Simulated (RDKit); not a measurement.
## Run report: CH4F2OSSi, geometry relaxation

CH4F2OSSi, SMILES CO[Si](F)(F)S, computed with UFF (RDKit 2026.09.1).

The geometry comes from this level: PBE0-D4/def2-TZVP.

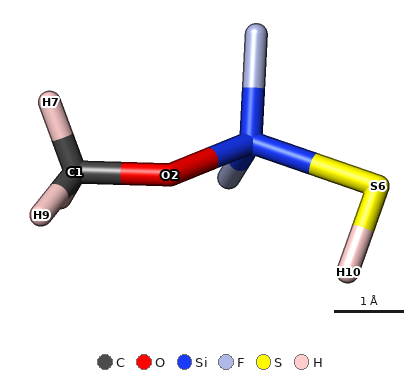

The input geometry (stick view, seen at a tilt; atoms are numbered from 1 in the order of the input).

Input (ff.py)
```python
# UFF minimise with RDKit
import json
import numpy as np
from rdkit import Chem
from rdkit.Chem import AllChem

mol = Chem.MolFromMolFile("mol.sdf", removeHs=False)
symbols = [a.GetSymbol() for a in mol.GetAtoms()]
start = mol.GetConformer().GetPositions().copy()

ff = AllChem.UFFGetMoleculeForceField(mol)
e0 = ff.CalcEnergy()
print(f"start   E = {e0:.5f} kcal/mol")
path, flag, n = [], 1, 0
while flag and n < 2000:
    flag = ff.Minimize(maxIts=20, forceTol=0.0001)
    n += 20
    path.append((n, ff.CalcEnergy(), mol.GetConformer().GetPositions().tolist()))
    print(f"{n:5d}   E = {path[-1][1]:.5f} kcal/mol")
print("converged" if flag == 0 else "iteration limit reached")
final = mol.GetConformer().GetPositions()
for a, p in zip(symbols, final):
    print(f"{a:<2} {p[0]:11.5f} {p[1]:11.5f} {p[2]:11.5f}")
print(f"energy gained {e0 - path[-1][1]:.4f} kcal/mol")
json.dump(dict(symbols=symbols, start=start.tolist(), start_energy=e0, energy=path[-1][1], final=final.tolist(), path=path, success=flag == 0), open("results.json", "w"))
```

File mol.sdf
```

     RDKit          3D

 10  9  0  0  0  0  0  0  0  0999 V2000
   -0.1851   -1.1884    1.1421 C   0  0  0  0  0  0  0  0  0  0  0  0
    0.2697    0.0453    0.6111 O   0  0  0  0  0  0  0  0  0  0  0  0
   -0.2354    0.7419   -0.7476 Si  0  0  0  0  0  4  0  0  0  0  0  0
   -0.3469   -0.3701   -1.8729 F   0  0  0  0  0  0  0  0  0  0  0  0
   -1.6911    1.3462   -0.6116 F   0  0  0  0  0  0  0  0  0  0  0  0
    1.0269    2.3265   -1.2819 S   0  0  0  0  0  0  0  0  0  0  0  0
   -1.1685   -1.0674    1.6031 H   0  0  0  0  0  0  0  0  0  0  0  0
   -0.2429   -1.9570    0.3670 H   0  0  0  0  0  0  0  0  0  0  0  0
    0.5265   -1.5051    1.9045 H   0  0  0  0  0  0  0  0  0  0  0  0
    2.1300    1.5771   -1.1109 H   0  0  0  0  0  0  0  0  0  0  0  0
  2  1  1  0
  3  2  1  0
  4  3  1  0
  5  3  1  0
  6  3  1  0
  7  1  1  0
  8  1  1  0
  9  1  1  0
 10  6  1  0
M  END
$$$$
```

Machine: 1 thread of Arm Neoverse V1, 24 GiB of memory available, shared host.

Launched with:
```bash
python ff.py
```

The program's output
```
start   E = 29.81062 kcal/mol
   20   E = 3.21381 kcal/mol
   40   E = 3.04436 kcal/mol
   60   E = 3.03321 kcal/mol
   80   E = 3.03237 kcal/mol
  100   E = 3.03226 kcal/mol
  120   E = 3.03223 kcal/mol
  140   E = 3.03222 kcal/mol
  160   E = 3.03222 kcal/mol
converged
C     -0.21351    -1.15308     1.10894
O      0.53168    -0.01660     0.74934
Si    -0.17953     0.69481    -0.66074
F     -0.16485    -0.41112    -1.93502
F     -1.76856     1.15854    -0.33387
S      0.95563     2.42720    -1.22241
H     -1.26187    -0.88733     1.37307
H     -0.18939    -1.92707     0.30908
H      0.24758    -1.60208     2.01245
H      2.12602     1.66574    -1.39794
energy gained 26.7784 kcal/mol
```

Trajectory as extended XYZ (Å, eV, eV/Å), 8 frames, from step=20 to step=160
```
10
Properties=species:S:1:pos:R:3 step=20 energy=0.13936
C    -0.1939   -1.1463    1.0976
O     0.5006    0.0305    0.7522
Si   -0.2127    0.7076   -0.6707
F    -0.2324   -0.4383   -1.9140
F    -1.7940    1.2149   -0.3466
S     0.9636    2.3870   -1.3082
H    -1.2486   -0.9320    1.3929
H    -0.1523   -1.8958    0.2747
H     0.2999   -1.6056    1.9732
H     2.1530    1.6270   -1.2482
10
Properties=species:S:1:pos:R:3 step=40 energy=0.13202
C    -0.2053   -1.1528    1.1026
O     0.5257   -0.0052    0.7471
Si   -0.1915    0.6987   -0.6635
F    -0.2012   -0.4195   -1.9282
F    -1.7715    1.1838   -0.3227
S     0.9558    2.4141   -1.2530
H    -1.2615   -0.9039    1.3523
H    -0.1585   -1.9281    0.3052
H     0.2521   -1.5920    2.0128
H     2.1391    1.6539   -1.3497
10
Properties=species:S:1:pos:R:3 step=60 energy=0.13153
C    -0.2116   -1.1540    1.1073
O     0.5266   -0.0109    0.7544
Si   -0.1823    0.6984   -0.6581
F    -0.1719   -0.4109   -1.9297
F    -1.7696    1.1682   -0.3316
S     0.9586    2.4252   -1.2256
H    -1.2647   -0.8973    1.3623
H    -0.1724   -1.9269    0.3069
H     0.2454   -1.5991    2.0151
H     2.1253    1.6563   -1.3982
10
Properties=species:S:1:pos:R:3 step=80 energy=0.13150
C    -0.2129   -1.1537    1.1085
O     0.5296   -0.0145    0.7515
Si   -0.1806    0.6962   -0.6595
F    -0.1679   -0.4112   -1.9326
F    -1.7688    1.1628   -0.3329
S     0.9572    2.4264   -1.2233
H    -1.2633   -0.8920    1.3682
H    -0.1827   -1.9278    0.3088
H     0.2463   -1.6006    2.0139
H     2.1262    1.6634   -1.3996
10
Properties=species:S:1:pos:R:3 step=100 energy=0.13149
C    -0.2131   -1.1533    1.1086
O     0.5305   -0.0152    0.7506
Si   -0.1802    0.6957   -0.6600
F    -0.1664   -0.4111   -1.9336
F    -1.7688    1.1607   -0.3333
S     0.9564    2.4266   -1.2230
H    -1.2626   -0.8899    1.3705
H    -0.1856   -1.9271    0.3087
H     0.2470   -1.6014    2.0130
H     2.1260    1.6639   -1.3985
10
Properties=species:S:1:pos:R:3 step=120 energy=0.13149
C    -0.2135   -1.1531    1.1090
O     0.5317   -0.0166    0.7493
Si   -0.1795    0.6948   -0.6608
F    -0.1649   -0.4112   -1.9350
F    -1.7686    1.1586   -0.3339
S     0.9556    2.4272   -1.2224
H    -1.2619   -0.8873    1.3731
H    -0.1893   -1.9271    0.3091
H     0.2475   -1.6021    2.0125
H     2.1261    1.6658   -1.3980
10
Properties=species:S:1:pos:R:3 step=140 energy=0.13149
C    -0.2135   -1.1531    1.1089
O     0.5317   -0.0166    0.7493
Si   -0.1795    0.6948   -0.6607
F    -0.1648   -0.4111   -1.9350
F    -1.7686    1.1585   -0.3339
S     0.9556    2.4272   -1.2224
H    -1.2619   -0.8873    1.3731
H    -0.1894   -1.9271    0.3091
H     0.2476   -1.6021    2.0124
H     2.1260    1.6657   -1.3979
10
Properties=species:S:1:pos:R:3 step=160 energy=0.13149
C    -0.2135   -1.1531    1.1089
O     0.5317   -0.0166    0.7493
Si   -0.1795    0.6948   -0.6607
F    -0.1648   -0.4111   -1.9350
F    -1.7686    1.1585   -0.3339
S     0.9556    2.4272   -1.2224
H    -1.2619   -0.8873    1.3731
H    -0.1894   -1.9271    0.3091
H     0.2476   -1.6021    2.0124
H     2.1260    1.6657   -1.3979
```

Key numbers

| quantity | value |
| --- | --- |
| outcome | converged |
| total energy | 0.004832 hartree |
| peak memory | 0.074 GiB |

The RDKit run behind this (10 atoms in its input) took 0.2 s of wall time on one thread of Arm Neoverse V1. The machine was shared with other jobs, which can slow a run.
